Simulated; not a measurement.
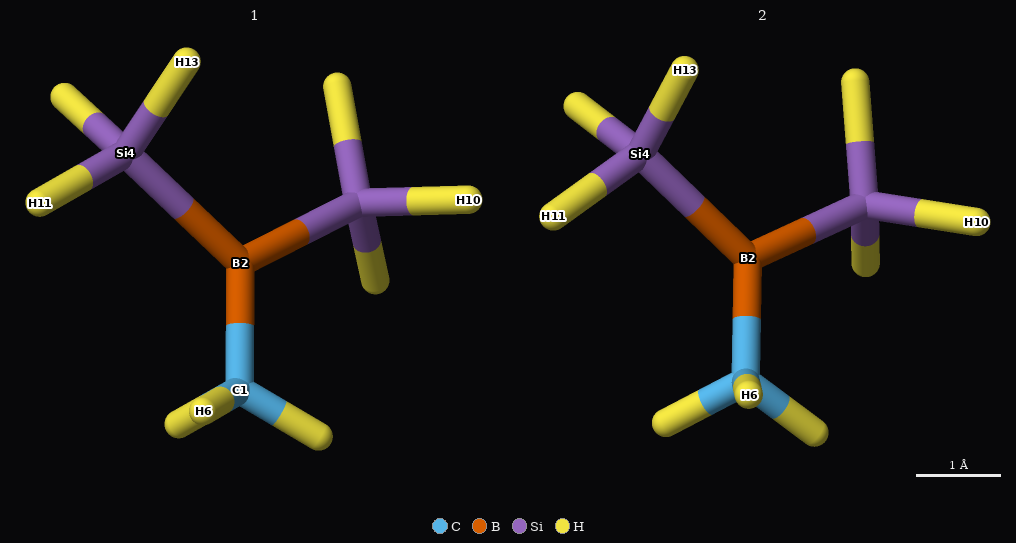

Two geometries of CH9BSi2 (coarse preliminary run), drawn at one scale. One is the start of a relaxation, the other its converged end. A stick model, seen at a tilt.

Computed with RKS PBE-D4/def2-SVP. Set-up: force threshold 0.03 eV/Å; at most 200 steps.

**Which one is relaxed?**

Structure 1 is the relaxed one. The start comes from a force field. The atom that moves furthest after the best rigid fit is an H atom (0.51 Å). By element the largest moves are H 0.51 Å, Si 0.14 Å, C 0.11 Å, B 0.07 Å. Near-neighbour distances that change, for instance: H–Si 1.367 → 1.512 Å, B–Si 1.909 → 2.026 Å, B–C 1.531 → 1.563 Å, H–Si 1.478 → 1.507 Å. Bond angles that change, for instance: B–C–H 110.4° → 101.9°, B–Si–H 108.8° → 115.6°, B–Si–H 114.0° → 108.5°. Among other motions, groups turn about B–C by about 25°. The energy falls by 0.555 eV in 12 accepted moves (15 points after the start). The largest force component goes from 3.3 to 0.0099 eV/Å. The line search rejected the trial steps at points 3, 13, 14 of the run, counted from 0. The forces were under the threshold at step 5 (counted from 0), but the run went on from there. The run took of the order of 40 core-seconds on a shared host.

Hardware: 2 threads of AMD EPYC 7R13. The machine was shared, and the program was a development build.
